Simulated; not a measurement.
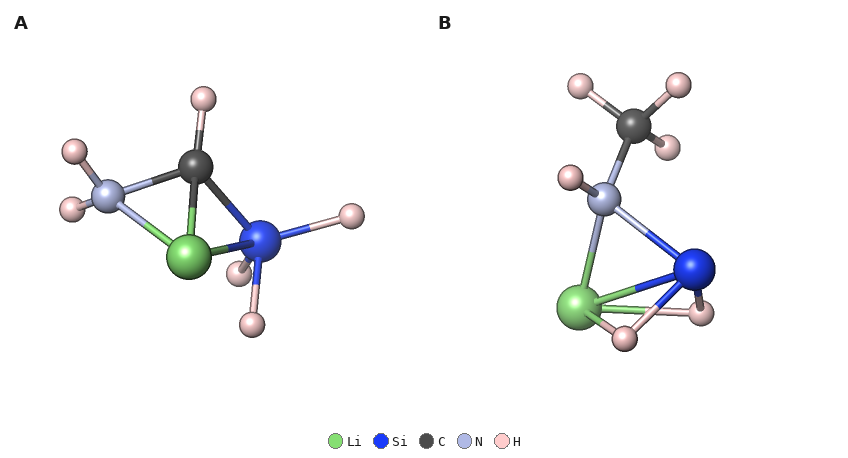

2 stationary structures of one formula. Geometries: PBE-D4/def2-SVP. Electronic energies: PBE-D4/def2-SVP, without zero-point energy. No frequency run is at hand to confirm each as a minimum. Each is one conformer, not always the lowest.

**Which structure is the most stable?**

B is lowest; A lies 88.9 kJ/mol above it.

Of two timed runs behind this, the shorter needed 34 s of wall time and the longer 78 s, on 2 threads of Arm Neoverse V2 or Intel Xeon Platinum 8175M. Shared hosts; development build.
